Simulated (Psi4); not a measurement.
C2H7P: single-point calculation

The run: single-point calculation of C2H7P (dimethylphosphine). Method and program: CCSD(T)/cc-pVDZ, RHF (Psi4 1.11).

The geometry was optimised with B3LYP/def2-SVP.

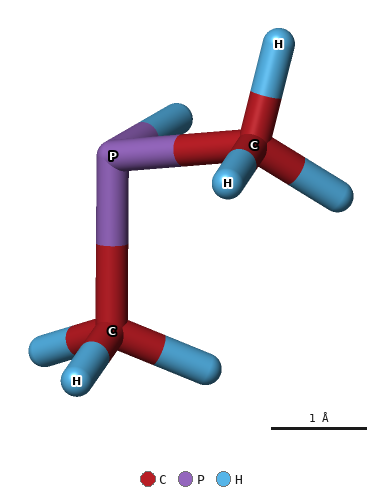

The structure (stick view, seen at a tilt). Bond lengths as drawn: C–H 1.10 Å, C–P 1.87 Å and H–P 1.43 Å.

## Input (calc.py)
```python
import psi4

psi4.set_memory('1600 MB')
psi4.set_num_threads(1)
psi4.core.set_output_file('run.log', False)

with open('c2h7p.xyz') as f:
    atoms = ''.join(f.readlines()[2:])
m = psi4.geometry('0 1\n' + atoms + '')

psi4.set_options({
    'basis': 'cc-pVDZ',
    'scf_type': 'pk',
    'freeze_core': 'true',
})

e_tot = psi4.energy("ccsd(t)")
print('E =', round(e_tot, 9))
for k, v in sorted(psi4.core.scalar_variables().items()):
    print(f'{k:45s} {v:18.10f}')
```

## File c2h7p.xyz
```
10
C2H7P
C     -0.979346     0.607960    -0.886159
P      0.634439     0.877447     0.016566
C      0.634064    -0.609920     1.147384
H     -1.108853    -0.422326    -1.253888
H     -1.037163     1.300794    -1.740200
H     -1.813649     0.847653    -0.207973
H      1.487575     0.324570    -0.991804
H     -0.101525    -0.448139     1.951367
H      1.624382    -0.706956     1.619207
H      0.391369    -1.552518     0.631698
```

Launched with:
```bash
python calc.py
```

## Log
```
=> Loading Basis Set <=

    Name: CC-PVDZ
    Role: ORBITAL
    Keyword: BASIS

         ---------------------------------------------------------
                                   SCF
                              RHF Reference
                        1 Threads,   1525 MiB Core
         ---------------------------------------------------------

  ==> Geometry <==

    Molecular point group: c1
    Full point group: C1

    Geometry (in Angstrom), charge = 0, multiplicity = 1:

       Center              X                  Y                   Z               Mass
    ------------   -----------------  -----------------  -----------------  -----------------
         C           -1.220289119951     0.180862194796    -0.945104193454    12.000000000000
         P            0.393495880049     0.450349194796    -0.042379193454    30.973761998420
         C            0.393120880049    -1.037017805204     1.088438806546    12.000000000000
         H           -1.349796119951    -0.849423805204    -1.312833193454     1.007825032230
         H           -1.278106119951     0.873696194796    -1.799145193454     1.007825032230
         H           -2.054592119951     0.420555194796    -0.266918193454     1.007825032230
         H            1.246631880049    -0.102527805204    -1.050749193454     1.007825032230
         H           -0.342468119951    -0.875236805204     1.892421806546     1.007825032230
         H            1.383438880049    -1.134053805204     1.560261806546     1.007825032230
         H            0.150425880049    -1.979615805204     0.572752806546     1.007825032230

  Running in c1 symmetry.

  Rotational constants: A =      0.52873  B =      0.22790  C =      0.17628 [cm^-1]
  Rotational constants: A =  15850.99990  B =   6832.14834  C =   5284.61156 [MHz]
  Nuclear repulsion =  112.196166448159232

  Charge       = 0
  Multiplicity = 1
  Electrons    = 34
  Nalpha       = 17
  Nbeta        = 17

  ==> Algorithm <==

  SCF Algorithm Type is PK.
  DIIS enabled.
  MOM disabled.
  Fractional occupation disabled.
  Guess Type is SAD.
  Energy threshold   = 1.00e-08
  Density threshold  = 1.00e-08
  Integral threshold = 1.00e-12

  ==> Primary Basis <==

  Basis Set: CC-PVDZ
    Blend: CC-PVDZ
    Number of shells: 41
    Number of basis functions: 81
    Number of Cartesian functions: 84
    Spherical Harmonics?: true
    Max angular momentum: 2

  ==> Integral Setup <==

  Using in-core PK algorithm.
   Calculation information:
      Number of atoms:                  10
      Number of AO shells:              41
      Number of primitives:            129
      Number of atomic orbitals:        84
      Number of basis functions:        81

      Integral cutoff                 1.00e-12
      Number of threads:                 1

  Performing in-core PK
  Using 11032362 doubles for integral storage.
  We computed 368414 shell quartets total.
  Whereas there are 371091 unique shell quartets.

  ==> DiskJK: Disk-Based J/K Matrices <==

    J tasked:                  Yes
    K tasked:                  Yes
    wK tasked:                  No
    Memory [MiB]:             1144
    Schwarz Cutoff:          1E-12

  Minimum eigenvalue in the overlap matrix is 6.0963143797E-03.
  Reciprocal condition number of the overlap matrix is 1.1633359836E-03.
    Using symmetric orthogonalization.

  ==> Pre-Iterations <==

  SCF Guess: Superposition of Atomic Densities via on-the-fly atomic UHF (no occupation information).

   -------------------------
    Irrep   Nso     Nmo
   -------------------------
     A         81      81
   -------------------------
    Total      81      81
   -------------------------

  ==> Iterations <==

                        Total Energy        Delta E     RMS |[F,P]|

   @RHF iter SAD:  -419.84526466009822   -4.19845e+02   0.00000e+00
   @RHF iter   1:  -420.45847147130752   -6.13207e-01   4.35415e-03 ADIIS/DIIS
   @RHF iter   2:  -420.53483264312354   -7.63612e-02   1.80482e-03 ADIIS/DIIS
   @RHF iter   3:  -420.54721346897179   -1.23808e-02   4.18470e-04 ADIIS/DIIS
   @RHF iter   4:  -420.54853066325177   -1.31719e-03   6.34771e-05 DIIS
   @RHF iter   5:  -420.54856029806535   -2.96348e-05   1.36847e-05 DIIS
   @RHF iter   6:  -420.54856192460426   -1.62654e-06   2.60017e-06 DIIS
   @RHF iter   7:  -420.54856199179619   -6.71919e-08   7.04107e-07 DIIS
   @RHF iter   8:  -420.54856199603626   -4.24006e-09   1.49327e-07 DIIS
   @RHF iter   9:  -420.54856199626374   -2.27487e-10   3.37359e-08 DIIS
   @RHF iter  10:  -420.54856199627841   -1.46656e-11   7.31152e-09 DIIS
  Energy and wave function converged.

  ==> Post-Iterations <==

    Orbital Energies [Eh]
    ---------------------

    Doubly Occupied:

       1A    -79.937950     2A    -11.233592     3A    -11.233580
       4A     -7.478816     5A     -5.372826     6A     -5.372761
       7A     -5.370798     8A     -0.994791     9A     -0.931069
      10A     -0.748757    11A     -0.585841    12A     -0.577567
      13A     -0.551549    14A     -0.547719    15A     -0.467035
      16A     -0.456088    17A     -0.342723

    Virtual:

      18A      0.160391    19A      0.180571    20A      0.218059
      21A      0.235084    22A      0.238006    23A      0.260845
      24A      0.268681    25A      0.276316    26A      0.298807
      27A      0.496137    28A      0.520241    29A      0.542747
      30A      0.565107    31A      0.578363    32A      0.623421
      33A      0.730937    34A      0.736292    35A      0.766627
      36A      0.772244    37A      0.775515    38A      0.809010
      39A      0.816842    40A      0.873034    41A      0.886581
      42A      0.895017    43A      0.898513    44A      0.911101
      45A      0.962764    46A      0.969226    47A      1.169330
      48A      1.193804    49A      1.253197    50A      1.279417
      51A      1.342527    52A      1.374237    53A      1.427747
      54A      1.451883    55A      1.671582    56A      1.674062
      57A      1.723601    58A      1.756282    59A      1.865844
      60A      1.884149    61A      1.893492    62A      1.906837
      63A      1.916158    64A      1.974466    65A      1.976465
      66A      1.981274    67A      2.006117    68A      2.062700
      69A      2.246830    70A      2.251338    71A      2.312278
      72A      2.395786    73A      2.426613    74A      2.435625
      75A      2.439471    76A      2.713166    77A      2.736782
      78A      2.772241    79A      2.773428    80A      2.800302
      81A      2.825653

    Final Occupation by Irrep:
              A
    DOCC [    17 ]
    NA   [    17 ]
    NB   [    17 ]

  @RHF Final Energy:  -420.54856199627841

   => Energetics <=

    Nuclear Repulsion Energy =            112.1961664481592322
    One-Electron Energy =                -801.0825310102579806
    Two-Electron Energy =                 268.3378025658203114
    Total Energy =                       -420.5485619962784085

Computation Completed

Properties will be evaluated at   0.000000,   0.000000,   0.000000 [a0]

Properties computed using the SCF density matrix

 Multipole Moments:

 ------------------------------------------------------------------------------------
     Multipole            Electronic (a.u.)      Nuclear  (a.u.)        Total (a.u.)
 ------------------------------------------------------------------------------------

 L = 1.  Multiply by 2.5417464519 to convert [e a0] to [Debye]
 Dipole X            :          2.2405641           -2.4661627           -0.2255986
 Dipole Y            :          3.4182375           -3.8329360           -0.4146985
 Dipole Z            :          0.2707785           -0.3399420           -0.0691635
 Magnitude           :                                                    0.4771301

 ------------------------------------------------------------------------------------

	total time  =          2 seconds =       0.03 minutes
 MINTS: Wrapper to libmints.

   Calculation information:
      Number of threads:                 1
      Number of atoms:                  10
      Number of AO shells:              41
      Number of SO shells:              41
      Number of primitives:            129
      Number of atomic orbitals:        84
      Number of basis functions:        81

      Number of irreps:                  1
      Integral cutoff                 1.00e-12
      Number of functions per irrep: [  81 ]

 OEINTS: Overlap, kinetic, potential, dipole, and quadrupole integrals
         stored in file 35.

      Computing two-electron integrals...done
      Computed 5414872 non-zero two-electron integrals.
        Stored in file 33.

	Wfn Parameters:
	--------------------
	Wavefunction         = CCSD_T
	Number of irreps     = 1
	Number of MOs        = 81
	Number of active MOs = 74
	AO-Basis             = NONE
	Semicanonical        = false
	Reference            = RHF
	Print Level          = 1

	IRREP	# MOs	# FZDC	# DOCC	# SOCC	# VIRT	# FZVR
	-----	-----	------	------	------	------	------
	 A	   81	    7	    10	    0	    64	    0
	Transforming integrals...
	IWL integrals will be deleted.
	(OO|OO)...
	Presorting SO-basis two-electron integrals.
	Sorting File: SO Ints (nn|nn) nbuckets = 1
	Constructing frozen core operators
	Starting first half-transformation.
	Sorting half-transformed integrals.
	First half integral transformation complete.
	Starting second half-transformation.
	Two-electron integral transformation complete.
	(OO|OV)...
	Starting second half-transformation.
	Two-electron integral transformation complete.
	(OO|VV)...
	Starting second half-transformation.
	Two-electron integral transformation complete.
	(OV|OO)...
	Starting first half-transformation.
	Sorting half-transformed integrals.
	First half integral transformation complete.
	Starting second half-transformation.
	Two-electron integral transformation complete.
	(OV|OV)...
	Starting second half-transformation.
	Two-electron integral transformation complete.
	(OV|VV)...
	Starting second half-transformation.
	Two-electron integral transformation complete.
	(VV|OO)...
	Starting first half-transformation.
	Sorting half-transformed integrals.
	First half integral transformation complete.
	Starting second half-transformation.
	Two-electron integral transformation complete.
	(VV|OV)...
	Starting second half-transformation.
	Two-electron integral transformation complete.
	(VV|VV)...
	Starting second half-transformation.
	Two-electron integral transformation complete.
	Frozen core energy     =   -467.46627875693736

	Size of irrep 0 of <ab|cd> integrals:     16.777 (MW) /    134.218 (MB)
	Total:                                    16.777 (MW) /    134.218 (MB)

	Size of irrep 0 of <ia|bc> integrals:      2.621 (MW) /     20.972 (MB)
	Total:                                     2.621 (MW) /     20.972 (MB)

	Size of irrep 0 of tijab amplitudes:       0.410 (MW) /      3.277 (MB)
	Total:                                     0.410 (MW) /      3.277 (MB)

	Nuclear Rep. energy          =    112.19616644815923
	SCF energy                   =   -420.54856199627841
	One-electron energy          =   -118.15061869382407
	Two-electron energy          =     52.87216900632334
	Reference energy             =   -420.54856199627886

	total time  =          2 seconds =       0.03 minutes
            **************************
            *                        *
            *        CCENERGY        *
            *                        *
            **************************

    Nuclear Rep. energy (wfn)     =  112.196166448159232
    SCF energy          (wfn)     = -420.548561996278409
    Reference energy    (file100) = -420.548561996278863

    Input parameters:
    -----------------
    Wave function   =     CCSD_T
    Reference wfn   =     RHF
    Brueckner       =     No
    Memory (Mbytes) =     1600.0
    Maxiter         =     50
    R_Convergence   =     1.0e-07
    E_Convergence   =     1.0e-06
    Restart         =     Yes
    DIIS            =     Yes
    AO Basis        =     NONE
    ABCD            =     NEW
    Cache Level     =     2
    Cache Type      =     LOW
    Print Level     =     1
    Num. of threads =     1
    # Amps to Print =     10
    Print MP2 Amps? =     No
    Analyze T2 Amps =     No
    Print Pair Ener =     No
    Local CC        =     No
    SCS-MP2         =     False
    SCSN-MP2        =     False
    SCS-CCSD        =     False

MP2 correlation energy -0.4209499650306835
                Solving CC Amplitude Equations
                ------------------------------
  Iter             Energy              RMS        T1Diag      D1Diag    New D1Diag    D2Diag
  ----     ---------------------    ---------   ----------  ----------  ----------   --------
     0        -0.420949965030684    0.000e+00    0.000000    0.000000    0.000000    0.131920
     1        -0.458022903701654    6.654e-02    0.006451    0.013945    0.013945    0.151297
     2        -0.472531921564661    2.203e-02    0.007930    0.017415    0.017415    0.162127
     3        -0.473542656646301    5.545e-03    0.008591    0.019400    0.019400    0.164068
     4        -0.473625530714152    1.832e-03    0.008738    0.019974    0.019974    0.164653
     5        -0.473640328898579    5.241e-04    0.008789    0.020181    0.020181    0.164730
     6        -0.473637463805378    1.843e-04    0.008809    0.020268    0.020268    0.164737
     7        -0.473637665540986    5.390e-05    0.008814    0.020297    0.020297    0.164742
     8        -0.473637571596153    1.815e-05    0.008816    0.020308    0.020308    0.164744
     9        -0.473637154186532    5.603e-06    0.008816    0.020310    0.020310    0.164744
    10        -0.473637108957523    1.646e-06    0.008816    0.020311    0.020311    0.164745
    11        -0.473637152259831    4.729e-07    0.008816    0.020311    0.020311    0.164745
    12        -0.473637172340058    1.666e-07    0.008816    0.020311    0.020311    0.164745
    13        -0.473637176508727    4.944e-08    0.008816    0.020311    0.020311    0.164745

    Iterations converged.

    Largest TIA Amplitudes:
              8  29        -0.0114378836
              9  12        -0.0096180476
              9   5        -0.0093586441
              7  30        -0.0082081584
              8   1        -0.0077401530
              5   1         0.0072114306
              9  16         0.0070858861
              7   2        -0.0063183579
              7   0         0.0062505099
              9  20         0.0054694257

    Largest TIjAb Amplitudes:
      9   9  14  14        -0.0311807438
      9   9   1   1        -0.0307112609
      9   9   0   0        -0.0227055466
      9   9  12  12        -0.0218525403
      7   7   2   2        -0.0218159609
      9   9   1   6         0.0214540330
      9   9   6   1         0.0214540330
      8   8   6   6        -0.0199616828
      9   9   2   2        -0.0196059500
      9   9   0   2         0.0187501360

    SCF energy       (wfn)                    = -420.548561996278409
    Reference energy (file100)                = -420.548561996278863

    Opposite-spin MP2 correlation energy      =   -0.330884785293907
    Same-spin MP2 correlation energy          =   -0.090065179736777
    Singles MP2 correlation energy            =   -0.000000000000000
    MP2 correlation energy                    =   -0.420949965030684
      * MP2 total energy                      = -420.969511961309536

    Opposite-spin CCSD correlation energy     =   -0.387960307053376
    Same-spin CCSD correlation energy         =   -0.085676869455351
    Singles CCSD correlation energy           =    0.000000000000000
    CCSD correlation energy                   =   -0.473637176508727
      * CCSD total energy                     = -421.022199172787566

            **************************
            *                        *
            *        CCTRIPLES       *
            *                        *
            **************************

    Wave function   =    CCSD_T
    Reference wfn   =      RHF

    Nuclear Rep. energy (wfn)                =  112.196166448159232
    SCF energy          (wfn)                = -420.548561996278409
    Reference energy    (file100)            = -420.548561996278863
    CCSD energy         (file100)            =   -0.473637176508727
    Total CCSD energy   (file100)            = -421.022199172787566

    Number of ijk index combinations:              220
    Approx. words needed per explicit thread:         1048576
    Number of threads for explicit ijk threading:    1

    MKL num_threads set to 1 for explicit threading.

    (T) energy                                =   -0.013504066456251
      * CCSD(T) total energy                  = -421.035703239243844
```

## Standard output
```
E = -421.035703239
(T) CORRECTION ENERGY                              -0.0135040665
CC D1 DIAGNOSTIC                                    0.0203111367
CC D2 DIAGNOSTIC                                    0.1647446879
CC NEW D1 DIAGNOSTIC                                0.0203111367
CC T1 DIAGNOSTIC                                    0.0088160125
CCSD CORRELATION ENERGY                            -0.4736371765
CCSD DOUBLES ENERGY                                -0.4736371765
CCSD ITERATIONS                                    13.0000000000
CCSD OPPOSITE-SPIN CORRELATION ENERGY              -0.3879603071
CCSD SAME-SPIN CORRELATION ENERGY                  -0.0856768695
CCSD SINGLES ENERGY                                 0.0000000000
CCSD TOTAL ENERGY                                -421.0221991728
CCSD(T) CORRELATION ENERGY                         -0.4871412430
CCSD(T) TOTAL ENERGY                             -421.0357032392
CURRENT CORRELATION ENERGY                         -0.4871412430
CURRENT ENERGY                                   -421.0357032392
CURRENT REFERENCE ENERGY                         -420.5485619963
DD SOLVATION ENERGY                                 0.0000000000
HF KINETIC ENERGY                                 420.2814667707
HF POTENTIAL ENERGY                              -840.8300287670
HF TOTAL ENERGY                                  -420.5485619963
HF VIRIAL RATIO                                     2.0006355151
MP2 CORRELATION ENERGY                             -0.4209499650
MP2 DOUBLES ENERGY                                 -0.4209499650
MP2 OPPOSITE-SPIN CORRELATION ENERGY               -0.3308847853
MP2 SAME-SPIN CORRELATION ENERGY                   -0.0900651797
MP2 SINGLES ENERGY                                 -0.0000000000
MP2 TOTAL ENERGY                                 -420.9695119613
NUCLEAR REPULSION ENERGY                          112.1961664482
ONE-ELECTRON ENERGY                              -801.0825310103
PCM POLARIZATION ENERGY                             0.0000000000
PE ENERGY                                           0.0000000000
SCF ITERATION ENERGY                             -420.5485619963
SCF ITERATIONS                                     10.0000000000
SCF TOTAL ENERGY                                 -420.5485619963
TWO-ELECTRON ENERGY                               268.3378025658
```

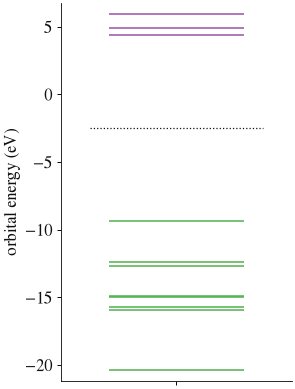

Orbital energies near the frontier (SCF reference); the dotted line parts filled from empty levels, and levels within 0.02 eV of each other stand side by side. Highest filled −9.33 eV, lowest empty 4.36 eV, 13.69 eV apart.

## Results in brief

| quantity | value |
| --- | --- |
| outcome | converged |
| total energy | −421.035703 hartree |
| SCF energy | −420.548562 hartree |
| MP2 energy | −420.969512 hartree |
| CCSD energy | −421.022199 hartree |
| correlation energy | −0.487141 hartree |
| (T) correction | −0.013504 hartree |
| basis functions | 81 |
| T1 diagnostic | 0.009 |
| HOMO of the SCF reference | −9.33 eV |
| LUMO of the SCF reference | 4.36 eV |
| hardware | 1 thread of Intel Xeon (Granite Rapids), 12 GiB of memory available, shared host |
| wall time | 16 s |
| peak memory | 0.53 GiB |
